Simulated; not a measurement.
**Molecular dynamics, with input and output: BCl2F (part 1 of 3)**

System: BCl2F.
Method: RKS B3LYP-D4/def2-SVP.

It belongs to a series of runs on one base structure; here: dynamics from the start. Figures and captions count atoms from 1; the log counts them from 0 in places.

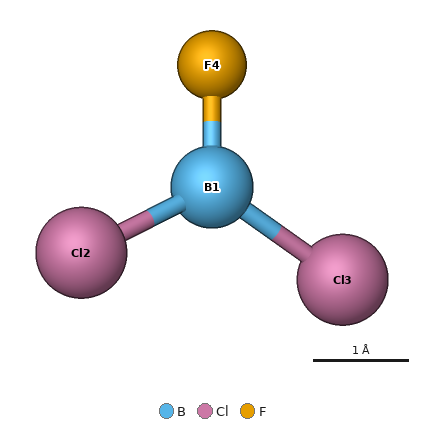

Fig. 1: The input geometry (ball-and-stick view, seen at a tilt; atoms are numbered from 1 in the order of the input). Bond lengths as drawn: B–Cl 1.75 Å and B–F 1.31 Å.

### Key numbers

```json
{"quantity": "outcome", "value": "finished"}
{"quantity": "mean temperature over the second half", "value": "419 K"}
{"quantity": "trajectory", "value": "150 steps, 150 fs"}
{"quantity": "ensemble", "value": "nvt_langevin"}
{"quantity": "temperature in the input", "value": "700.0 K"}
{"quantity": "time step", "value": "1.0 fs"}
{"quantity": "potential energy (last step)", "value": "−28432.7797 eV"}
{"quantity": "mean-field energy (last step)", "value": "−28432.6208 eV"}
{"quantity": "largest force (length of the vector) (last step)", "value": "0.914 eV/Å"}
{"quantity": "hardware", "value": "1 thread of Arm Neoverse V1, 24 GiB of memory available, shared host"}
{"quantity": "wall time", "value": "4.6 min"}
{"quantity": "peak memory", "value": "0.12 GiB"}
```

### Remarks

So short a trajectory is not equilibrated. The logged temperature at the start can lie below the typed one, since it is counted over all degrees of freedom. The mean temperature stays far from the 700 K of the thermostat over the second half: the run isn't equilibrated.

### The input
```yaml
crystal:
  periodic: [false, false, false]
  atoms:
    - { symbol: B, position_ang: [0.031845, 0.0, 0.018379] }
    - { symbol: Cl, position_ang: [0.006419, 0.0, 1.769144] }
    - { symbol: Cl, position_ang: [1.535346, 0.0, -0.879012] }
    - { symbol: F, position_ang: [-1.105911, 0.0, -0.638511] }
basis:
  gaussian: { orbitals: def2-SVP }
hamiltonian:
  xc: b3lyp
  dispersion: d4
md:
  timestep: 1.0
  n_steps: 150
  ensemble: nvt_langevin
  temperature: 700.0
  initial_velocities: maxwell_boltzmann
  seed: 543449
  friction: 0.001
```

Launched with:
```bash
dft run input.yaml --threads 1 --pin off --max-ram 2048MiB --backend cpu --events-out ev --progress --plain --runs-dir out
```

### The program's output
```
Engine: dft, aarch64-unknown-linux-gnu
Functional definition: B3LYP
  parameter a0 = 0.2
  parameter ax = 0.72
  parameter ac = 0.81
  exchange = (1 - a0 - ax)*slater_x + ax*b88_x + a0*exact_x
  correlation = (1 - ac)*vwn_rpa_c + ac*lyp_c
648 factors; integrals over basis functions are off by at most 6.1e-4 eV
mean field evaluation 1: about -28431.5769 eV, gradient 2.6e1 eV
mean field evaluation 2: about -28430.0471 eV, gradient 4.2e1 eV
mean field evaluation 4: about -28432.6259 eV, gradient 3.8e-1 eV
mean field evaluation 8: about -28432.6671 eV, gradient 6.4e-2 eV
mean field evaluation 16: about -28432.6671 eV, gradient 3.5e-6 eV
mean field -28432.66711145 eV, -1044.8812439919 hartree, gradient 3.5e-6 eV, S^2 0.000000; 0 other end points of the search recorded, 0 dependent functions left out
the calculation of the forces begins
reference -28432.66729315 eV, -1044.8812506692 hartree; 24, 24 occupied and 40, 40 virtual orbitals, 648 factors
md step     0: t =     0.00 fs  T =   525.0 K  F+E_penalty+E_count = -28432.82592931 eV  E_kin = 0.271446 eV  (27 SCF iters)
these checks for a lower state are left out or cut short: starts, cluster_reference, orbital_swaps, neighbouring_geometries, increment
648 factors; integrals over basis functions are off by at most 6.2e-4 eV
mean field -28432.66597395 eV, -1044.8812021894 hartree, gradient 1.3e-5 eV, S^2 0.000000; 0 other end points of the search recorded, 0 dependent functions left out
the calculation of the forces begins
reference -28432.66615604 eV, -1044.8812088810 hartree; 24, 24 occupied and 40, 40 virtual orbitals, 648 factors
md step     1: t =     1.00 fs  T =   504.2 K  F+E_penalty+E_count = -28432.82463077 eV  E_kin = 0.260667 eV  (30 SCF iters)
[... from here on the SCF iterations and repeated set-up lines of each step are left out, up to the last step ...]
md step     2: t =     2.00 fs  T =   482.8 K  F+E_penalty+E_count = -28432.82095593 eV  E_kin = 0.249639 eV  (30 SCF iters)
md step     3: t =     3.00 fs  T =   482.3 K  F+E_penalty+E_count = -28432.81528755 eV  E_kin = 0.249345 eV  (30 SCF iters)
md step     4: t =     4.00 fs  T =   482.7 K  F+E_penalty+E_count = -28432.80787716 eV  E_kin = 0.249550 eV  (30 SCF iters)
md step     5: t =     5.00 fs  T =   477.9 K  F+E_penalty+E_count = -28432.79871993 eV  E_kin = 0.247113 eV  (31 SCF iters)
md step     6: t =     6.00 fs  T =   465.5 K  F+E_penalty+E_count = -28432.78801771 eV  E_kin = 0.240685 eV  (31 SCF iters)
md step     7: t =     7.00 fs  T =   451.3 K  F+E_penalty+E_count = -28432.77620324 eV  E_kin = 0.233316 eV  (30 SCF iters)
md step     8: t =     8.00 fs  T =   422.9 K  F+E_penalty+E_count = -28432.76383383 eV  E_kin = 0.218655 eV  (24 SCF iters)
md step     9: t =     9.00 fs  T =   397.4 K  F+E_penalty+E_count = -28432.75148188 eV  E_kin = 0.205456 eV  (25 SCF iters)
md step    10: t =    10.00 fs  T =   392.8 K  F+E_penalty+E_count = -28432.73939172 eV  E_kin = 0.203071 eV  (24 SCF iters)
md step    11: t =    11.00 fs  T =   387.4 K  F+E_penalty+E_count = -28432.72778189 eV  E_kin = 0.200288 eV  (24 SCF iters)
md step    12: t =    12.00 fs  T =   376.5 K  F+E_penalty+E_count = -28432.71656330 eV  E_kin = 0.194664 eV  (24 SCF iters)
md step    13: t =    13.00 fs  T =   360.3 K  F+E_penalty+E_count = -28432.70608028 eV  E_kin = 0.186296 eV  (24 SCF iters)
md step    14: t =    14.00 fs  T =   317.7 K  F+E_penalty+E_count = -28432.69741981 eV  E_kin = 0.164247 eV  (24 SCF iters)
md step    15: t =    15.00 fs  T =   304.6 K  F+E_penalty+E_count = -28432.69106987 eV  E_kin = 0.157504 eV  (24 SCF iters)
md step    16: t =    16.00 fs  T =   291.4 K  F+E_penalty+E_count = -28432.68743623 eV  E_kin = 0.150669 eV  (22 SCF iters)
md step    17: t =    17.00 fs  T =   282.5 K  F+E_penalty+E_count = -28432.68691248 eV  E_kin = 0.146088 eV  (24 SCF iters)
md step    18: t =    18.00 fs  T =   278.8 K  F+E_penalty+E_count = -28432.68936688 eV  E_kin = 0.144151 eV  (24 SCF iters)
md step    19: t =    19.00 fs  T =   289.6 K  F+E_penalty+E_count = -28432.69385222 eV  E_kin = 0.149728 eV  (25 SCF iters)
md step    20: t =    20.00 fs  T =   310.1 K  F+E_penalty+E_count = -28432.70008356 eV  E_kin = 0.160333 eV  (27 SCF iters)
md step    21: t =    21.00 fs  T =   335.1 K  F+E_penalty+E_count = -28432.70804803 eV  E_kin = 0.173285 eV  (23 SCF iters)
md step    22: t =    22.00 fs  T =   373.9 K  F+E_penalty+E_count = -28432.71745689 eV  E_kin = 0.193307 eV  (24 SCF iters)
md step    23: t =    23.00 fs  T =   381.0 K  F+E_penalty+E_count = -28432.72803551 eV  E_kin = 0.196994 eV  (23 SCF iters)
md step    24: t =    24.00 fs  T =   402.7 K  F+E_penalty+E_count = -28432.73952314 eV  E_kin = 0.208211 eV  (24 SCF iters)
md step    25: t =    25.00 fs  T =   437.7 K  F+E_penalty+E_count = -28432.75176910 eV  E_kin = 0.226322 eV  (24 SCF iters)
md step    26: t =    26.00 fs  T =   462.3 K  F+E_penalty+E_count = -28432.76400510 eV  E_kin = 0.239030 eV  (24 SCF iters)
md step    27: t =    27.00 fs  T =   496.6 K  F+E_penalty+E_count = -28432.77526551 eV  E_kin = 0.256778 eV  (23 SCF iters)
md step    28: t =    28.00 fs  T =   542.9 K  F+E_penalty+E_count = -28432.78507622 eV  E_kin = 0.280685 eV  (24 SCF iters)
md step    29: t =    29.00 fs  T =   554.5 K  F+E_penalty+E_count = -28432.79286056 eV  E_kin = 0.286720 eV  (25 SCF iters)
md step    30: t =    30.00 fs  T =   564.1 K  F+E_penalty+E_count = -28432.79823358 eV  E_kin = 0.291680 eV  (24 SCF iters)
md step    31: t =    31.00 fs  T =   587.3 K  F+E_penalty+E_count = -28432.80110979 eV  E_kin = 0.303633 eV  (24 SCF iters)
md step    32: t =    32.00 fs  T =   537.6 K  F+E_penalty+E_count = -28432.80129888 eV  E_kin = 0.277941 eV  (30 SCF iters)
md step    33: t =    33.00 fs  T =   541.1 K  F+E_penalty+E_count = -28432.79877965 eV  E_kin = 0.279796 eV  (30 SCF iters)
md step    34: t =    34.00 fs  T =   535.3 K  F+E_penalty+E_count = -28432.79331169 eV  E_kin = 0.276751 eV  (30 SCF iters)
md step    35: t =    35.00 fs  T =   508.9 K  F+E_penalty+E_count = -28432.78468405 eV  E_kin = 0.263125 eV  (30 SCF iters)
md step    36: t =    36.00 fs  T =   492.6 K  F+E_penalty+E_count = -28432.77316097 eV  E_kin = 0.254708 eV  (23 SCF iters)
md step    37: t =    37.00 fs  T =   465.3 K  F+E_penalty+E_count = -28432.75934692 eV  E_kin = 0.240572 eV  (23 SCF iters)
md step    38: t =    38.00 fs  T =   469.4 K  F+E_penalty+E_count = -28432.74364950 eV  E_kin = 0.242680 eV  (23 SCF iters)
md step    39: t =    39.00 fs  T =   426.2 K  F+E_penalty+E_count = -28432.72714447 eV  E_kin = 0.220384 eV  (23 SCF iters)
md step    40: t =    40.00 fs  T =   403.0 K  F+E_penalty+E_count = -28432.71121418 eV  E_kin = 0.208369 eV  (23 SCF iters)
md step    41: t =    41.00 fs  T =   366.6 K  F+E_penalty+E_count = -28432.69735758 eV  E_kin = 0.189547 eV  (23 SCF iters)
md step    42: t =    42.00 fs  T =   375.3 K  F+E_penalty+E_count = -28432.68606945 eV  E_kin = 0.194050 eV  (26 SCF iters)
md step    43: t =    43.00 fs  T =   377.2 K  F+E_penalty+E_count = -28432.67786579 eV  E_kin = 0.195031 eV  (24 SCF iters)
md step    44: t =    44.00 fs  T =   374.0 K  F+E_penalty+E_count = -28432.67429366 eV  E_kin = 0.193360 eV  (22 SCF iters)
md step    45: t =    45.00 fs  T =   376.6 K  F+E_penalty+E_count = -28432.67543806 eV  E_kin = 0.194726 eV  (22 SCF iters)
md step    46: t =    46.00 fs  T =   373.7 K  F+E_penalty+E_count = -28432.68093781 eV  E_kin = 0.193219 eV  (23 SCF iters)
md step    47: t =    47.00 fs  T =   373.5 K  F+E_penalty+E_count = -28432.68984014 eV  E_kin = 0.193093 eV  (24 SCF iters)
md step    48: t =    48.00 fs  T =   419.9 K  F+E_penalty+E_count = -28432.70199898 eV  E_kin = 0.217102 eV  (23 SCF iters)
md step    49: t =    49.00 fs  T =   423.8 K  F+E_penalty+E_count = -28432.71651774 eV  E_kin = 0.219117 eV  (30 SCF iters)
md step    50: t =    50.00 fs  T =   424.2 K  F+E_penalty+E_count = -28432.73154361 eV  E_kin = 0.219351 eV  (30 SCF iters)
md step    51: t =    51.00 fs  T =   465.5 K  F+E_penalty+E_count = -28432.74697054 eV  E_kin = 0.240666 eV  (30 SCF iters)
md step    52: t =    52.00 fs  T =   495.5 K  F+E_penalty+E_count = -28432.76238513 eV  E_kin = 0.256189 eV  (30 SCF iters)
md step    53: t =    53.00 fs  T =   502.5 K  F+E_penalty+E_count = -28432.77685305 eV  E_kin = 0.259825 eV  (30 SCF iters)
md step    54: t =    54.00 fs  T =   545.1 K  F+E_penalty+E_count = -28432.78991435 eV  E_kin = 0.281814 eV  (31 SCF iters)
md step    55: t =    55.00 fs  T =   574.7 K  F+E_penalty+E_count = -28432.80119604 eV  E_kin = 0.297142 eV  (30 SCF iters)
md step    56: t =    56.00 fs  T =   558.6 K  F+E_penalty+E_count = -28432.81017742 eV  E_kin = 0.288811 eV  (30 SCF iters)
md step    57: t =    57.00 fs  T =   561.9 K  F+E_penalty+E_count = -28432.81633460 eV  E_kin = 0.290507 eV  (30 SCF iters)
md step    58: t =    58.00 fs  T =   555.2 K  F+E_penalty+E_count = -28432.81938801 eV  E_kin = 0.287038 eV  (30 SCF iters)
md step    59: t =    59.00 fs  T =   529.4 K  F+E_penalty+E_count = -28432.81954824 eV  E_kin = 0.273715 eV  (30 SCF iters)
md step    60: t =    60.00 fs  T =   557.9 K  F+E_penalty+E_count = -28432.81693610 eV  E_kin = 0.288469 eV  (30 SCF iters)
md step    61: t =    61.00 fs  T =   546.6 K  F+E_penalty+E_count = -28432.81139803 eV  E_kin = 0.282599 eV  (27 SCF iters)
md step    62: t =    62.00 fs  T =   547.1 K  F+E_penalty+E_count = -28432.80311826 eV  E_kin = 0.282898 eV  (30 SCF iters)
md step    63: t =    63.00 fs  T =   557.9 K  F+E_penalty+E_count = -28432.79242511 eV  E_kin = 0.288437 eV  (30 SCF iters)
md step    64: t =    64.00 fs  T =   529.0 K  F+E_penalty+E_count = -28432.77983243 eV  E_kin = 0.273493 eV  (30 SCF iters)
md step    65: t =    65.00 fs  T =   504.1 K  F+E_penalty+E_count = -28432.76587302 eV  E_kin = 0.260640 eV  (30 SCF iters)
md step    66: t =    66.00 fs  T =   478.8 K  F+E_penalty+E_count = -28432.75073710 eV  E_kin = 0.247533 eV  (30 SCF iters)
md step    67: t =    67.00 fs  T =   450.9 K  F+E_penalty+E_count = -28432.73495599 eV  E_kin = 0.233149 eV  (24 SCF iters)
md step    68: t =    68.00 fs  T =   419.8 K  F+E_penalty+E_count = -28432.71976141 eV  E_kin = 0.217038 eV  (23 SCF iters)
md step    69: t =    69.00 fs  T =   385.1 K  F+E_penalty+E_count = -28432.70597536 eV  E_kin = 0.199100 eV  (23 SCF iters)
md step    70: t =    70.00 fs  T =   378.8 K  F+E_penalty+E_count = -28432.69378849 eV  E_kin = 0.195863 eV  (23 SCF iters)
md step    71: t =    71.00 fs  T =   365.7 K  F+E_penalty+E_count = -28432.68370812 eV  E_kin = 0.189059 eV  (23 SCF iters)
md step    72: t =    72.00 fs  T =   363.0 K  F+E_penalty+E_count = -28432.67565756 eV  E_kin = 0.187663 eV  (23 SCF iters)
md step    73: t =    73.00 fs  T =   355.4 K  F+E_penalty+E_count = -28432.66987437 eV  E_kin = 0.183749 eV  (24 SCF iters)
md step    74: t =    74.00 fs  T =   331.8 K  F+E_penalty+E_count = -28432.66655947 eV  E_kin = 0.171566 eV  (24 SCF iters)
md step    75: t =    75.00 fs  T =   340.4 K  F+E_penalty+E_count = -28432.66531293 eV  E_kin = 0.175990 eV  (23 SCF iters)
md step    76: t =    76.00 fs  T =   345.4 K  F+E_penalty+E_count = -28432.66614265 eV  E_kin = 0.178590 eV  (24 SCF iters)
md step    77: t =    77.00 fs  T =   353.8 K  F+E_penalty+E_count = -28432.66887204 eV  E_kin = 0.182911 eV  (24 SCF iters)
md step    78: t =    78.00 fs  T =   360.4 K  F+E_penalty+E_count = -28432.67356732 eV  E_kin = 0.186338 eV  (24 SCF iters)
md step    79: t =    79.00 fs  T =   375.0 K  F+E_penalty+E_count = -28432.68038510 eV  E_kin = 0.193913 eV  (24 SCF iters)
md step    80: t =    80.00 fs  T =   369.5 K  F+E_penalty+E_count = -28432.68862005 eV  E_kin = 0.191065 eV  (23 SCF iters)
md step    81: t =    81.00 fs  T =   385.7 K  F+E_penalty+E_count = -28432.69787851 eV  E_kin = 0.199444 eV  (23 SCF iters)
md step    82: t =    82.00 fs  T =   407.1 K  F+E_penalty+E_count = -28432.70810675 eV  E_kin = 0.210467 eV  (23 SCF iters)
md step    83: t =    83.00 fs  T =   422.4 K  F+E_penalty+E_count = -28432.71896851 eV  E_kin = 0.218404 eV  (26 SCF iters)
md step    84: t =    84.00 fs  T =   459.9 K  F+E_penalty+E_count = -28432.72974260 eV  E_kin = 0.237795 eV  (24 SCF iters)
md step    85: t =    85.00 fs  T =   481.9 K  F+E_penalty+E_count = -28432.74019355 eV  E_kin = 0.249169 eV  (24 SCF iters)
md step    86: t =    86.00 fs  T =   502.7 K  F+E_penalty+E_count = -28432.75000509 eV  E_kin = 0.259924 eV  (24 SCF iters)
md step    87: t =    87.00 fs  T =   484.2 K  F+E_penalty+E_count = -28432.75824776 eV  E_kin = 0.250330 eV  (23 SCF iters)
md step    88: t =    88.00 fs  T =   475.9 K  F+E_penalty+E_count = -28432.76462303 eV  E_kin = 0.246038 eV  (23 SCF iters)
md step    89: t =    89.00 fs  T =   452.7 K  F+E_penalty+E_count = -28432.76924632 eV  E_kin = 0.234045 eV  (23 SCF iters)
md step    90: t =    90.00 fs  T =   455.8 K  F+E_penalty+E_count = -28432.77213814 eV  E_kin = 0.235667 eV  (23 SCF iters)
md step    91: t =    91.00 fs  T =   440.5 K  F+E_penalty+E_count = -28432.77309012 eV  E_kin = 0.227757 eV  (24 SCF iters)
md step    92: t =    92.00 fs  T =   471.3 K  F+E_penalty+E_count = -28432.77195691 eV  E_kin = 0.243694 eV  (23 SCF iters)
md step    93: t =    93.00 fs  T =   477.4 K  F+E_penalty+E_count = -28432.76869508 eV  E_kin = 0.246831 eV  (23 SCF iters)
md step    94: t =    94.00 fs  T =   482.1 K  F+E_penalty+E_count = -28432.76332854 eV  E_kin = 0.249284 eV  (23 SCF iters)
md step    95: t =    95.00 fs  T =   459.7 K  F+E_penalty+E_count = -28432.75617745 eV  E_kin = 0.237700 eV  (23 SCF iters)
md step    96: t =    96.00 fs  T =   448.7 K  F+E_penalty+E_count = -28432.74757419 eV  E_kin = 0.231986 eV  (24 SCF iters)
md step    97: t =    97.00 fs  T =   408.7 K  F+E_penalty+E_count = -28432.73786810 eV  E_kin = 0.211331 eV  (23 SCF iters)
md step    98: t =    98.00 fs  T =   389.3 K  F+E_penalty+E_count = -28432.72752557 eV  E_kin = 0.201270 eV  (23 SCF iters)
md step    99: t =    99.00 fs  T =   365.3 K  F+E_penalty+E_count = -28432.71658533 eV  E_kin = 0.188861 eV  (23 SCF iters)
md step   100: t =   100.00 fs  T =   342.5 K  F+E_penalty+E_count = -28432.70561591 eV  E_kin = 0.177083 eV  (24 SCF iters)
md step   101: t =   101.00 fs  T =   335.4 K  F+E_penalty+E_count = -28432.69521975 eV  E_kin = 0.173413 eV  (23 SCF iters)
md step   102: t =   102.00 fs  T =   324.8 K  F+E_penalty+E_count = -28432.68534400 eV  E_kin = 0.167934 eV  (23 SCF iters)
md step   103: t =   103.00 fs  T =   297.4 K  F+E_penalty+E_count = -28432.67646111 eV  E_kin = 0.153789 eV  (23 SCF iters)
md step   104: t =   104.00 fs  T =   265.8 K  F+E_penalty+E_count = -28432.66977078 eV  E_kin = 0.137433 eV  (23 SCF iters)
md step   105: t =   105.00 fs  T =   253.4 K  F+E_penalty+E_count = -28432.66550941 eV  E_kin = 0.131026 eV  (22 SCF iters)
md step   106: t =   106.00 fs  T =   248.8 K  F+E_penalty+E_count = -28432.66402228 eV  E_kin = 0.128633 eV  (26 SCF iters)
md step   107: t =   107.00 fs  T =   263.0 K  F+E_penalty+E_count = -28432.66548448 eV  E_kin = 0.135999 eV  (23 SCF iters)
md step   108: t =   108.00 fs  T =   266.2 K  F+E_penalty+E_count = -28432.66959476 eV  E_kin = 0.137638 eV  (23 SCF iters)
md step   109: t =   109.00 fs  T =   303.7 K  F+E_penalty+E_count = -28432.67629888 eV  E_kin = 0.157017 eV  (23 SCF iters)
md step   110: t =   110.00 fs  T =   336.3 K  F+E_penalty+E_count = -28432.68538649 eV  E_kin = 0.173887 eV  (24 SCF iters)
md step   111: t =   111.00 fs  T =   362.6 K  F+E_penalty+E_count = -28432.69643455 eV  E_kin = 0.187493 eV  (30 SCF iters)
md step   112: t =   112.00 fs  T =   368.5 K  F+E_penalty+E_count = -28432.70844782 eV  E_kin = 0.190536 eV  (30 SCF iters)
md step   113: t =   113.00 fs  T =   418.2 K  F+E_penalty+E_count = -28432.72140444 eV  E_kin = 0.216210 eV  (30 SCF iters)
md step   114: t =   114.00 fs  T =   452.7 K  F+E_penalty+E_count = -28432.73492234 eV  E_kin = 0.234058 eV  (30 SCF iters)
md step   115: t =   115.00 fs  T =   467.6 K  F+E_penalty+E_count = -28432.74830794 eV  E_kin = 0.241773 eV  (30 SCF iters)
md step   116: t =   116.00 fs  T =   479.1 K  F+E_penalty+E_count = -28432.76110721 eV  E_kin = 0.247709 eV  (30 SCF iters)
md step   117: t =   117.00 fs  T =   467.0 K  F+E_penalty+E_count = -28432.77243621 eV  E_kin = 0.241435 eV  (30 SCF iters)
md step   118: t =   118.00 fs  T =   510.9 K  F+E_penalty+E_count = -28432.78219564 eV  E_kin = 0.264166 eV  (30 SCF iters)
md step   119: t =   119.00 fs  T =   528.6 K  F+E_penalty+E_count = -28432.79027743 eV  E_kin = 0.273294 eV  (30 SCF iters)
md step   120: t =   120.00 fs  T =   537.6 K  F+E_penalty+E_count = -28432.79579078 eV  E_kin = 0.277945 eV  (30 SCF iters)
md step   121: t =   121.00 fs  T =   527.7 K  F+E_penalty+E_count = -28432.79844933 eV  E_kin = 0.272844 eV  (30 SCF iters)
md step   122: t =   122.00 fs  T =   570.6 K  F+E_penalty+E_count = -28432.79835647 eV  E_kin = 0.295017 eV  (30 SCF iters)
md step   123: t =   123.00 fs  T =   574.4 K  F+E_penalty+E_count = -28432.79539121 eV  E_kin = 0.296976 eV  (30 SCF iters)
md step   124: t =   124.00 fs  T =   545.8 K  F+E_penalty+E_count = -28432.78989089 eV  E_kin = 0.282213 eV  (30 SCF iters)
md step   125: t =   125.00 fs  T =   526.9 K  F+E_penalty+E_count = -28432.78251629 eV  E_kin = 0.272449 eV  (26 SCF iters)
md step   126: t =   126.00 fs  T =   505.1 K  F+E_penalty+E_count = -28432.77375800 eV  E_kin = 0.261148 eV  (31 SCF iters)
md step   127: t =   127.00 fs  T =   483.5 K  F+E_penalty+E_count = -28432.76344269 eV  E_kin = 0.249971 eV  (30 SCF iters)
md step   128: t =   128.00 fs  T =   477.7 K  F+E_penalty+E_count = -28432.75201989 eV  E_kin = 0.246996 eV  (30 SCF iters)
md step   129: t =   129.00 fs  T =   443.7 K  F+E_penalty+E_count = -28432.74070198 eV  E_kin = 0.229409 eV  (31 SCF iters)
md step   130: t =   130.00 fs  T =   406.9 K  F+E_penalty+E_count = -28432.73027489 eV  E_kin = 0.210373 eV  (30 SCF iters)
md step   131: t =   131.00 fs  T =   396.6 K  F+E_penalty+E_count = -28432.72070319 eV  E_kin = 0.205061 eV  (25 SCF iters)
md step   132: t =   132.00 fs  T =   361.4 K  F+E_penalty+E_count = -28432.71184344 eV  E_kin = 0.186836 eV  (24 SCF iters)
md step   133: t =   133.00 fs  T =   374.8 K  F+E_penalty+E_count = -28432.70364436 eV  E_kin = 0.193785 eV  (25 SCF iters)
md step   134: t =   134.00 fs  T =   352.7 K  F+E_penalty+E_count = -28432.69664793 eV  E_kin = 0.182345 eV  (25 SCF iters)
md step   135: t =   135.00 fs  T =   337.1 K  F+E_penalty+E_count = -28432.69156802 eV  E_kin = 0.174318 eV  (23 SCF iters)
md step   136: t =   136.00 fs  T =   343.6 K  F+E_penalty+E_count = -28432.68806957 eV  E_kin = 0.177645 eV  (24 SCF iters)
md step   137: t =   137.00 fs  T =   350.4 K  F+E_penalty+E_count = -28432.68632955 eV  E_kin = 0.181163 eV  (24 SCF iters)
md step   138: t =   138.00 fs  T =   340.6 K  F+E_penalty+E_count = -28432.68645756 eV  E_kin = 0.176090 eV  (24 SCF iters)
md step   139: t =   139.00 fs  T =   356.3 K  F+E_penalty+E_count = -28432.68817437 eV  E_kin = 0.184219 eV  (24 SCF iters)
md step   140: t =   140.00 fs  T =   369.4 K  F+E_penalty+E_count = -28432.69151137 eV  E_kin = 0.191012 eV  (24 SCF iters)
md step   141: t =   141.00 fs  T =   403.7 K  F+E_penalty+E_count = -28432.69705171 eV  E_kin = 0.208745 eV  (23 SCF iters)
md step   142: t =   142.00 fs  T =   431.0 K  F+E_penalty+E_count = -28432.70484546 eV  E_kin = 0.222829 eV  (23 SCF iters)
md step   143: t =   143.00 fs  T =   438.9 K  F+E_penalty+E_count = -28432.71359322 eV  E_kin = 0.226923 eV  (24 SCF iters)
md step   144: t =   144.00 fs  T =   448.4 K  F+E_penalty+E_count = -28432.72320713 eV  E_kin = 0.231838 eV  (24 SCF iters)
md step   145: t =   145.00 fs  T =   483.2 K  F+E_penalty+E_count = -28432.73392368 eV  E_kin = 0.249815 eV  (24 SCF iters)
```
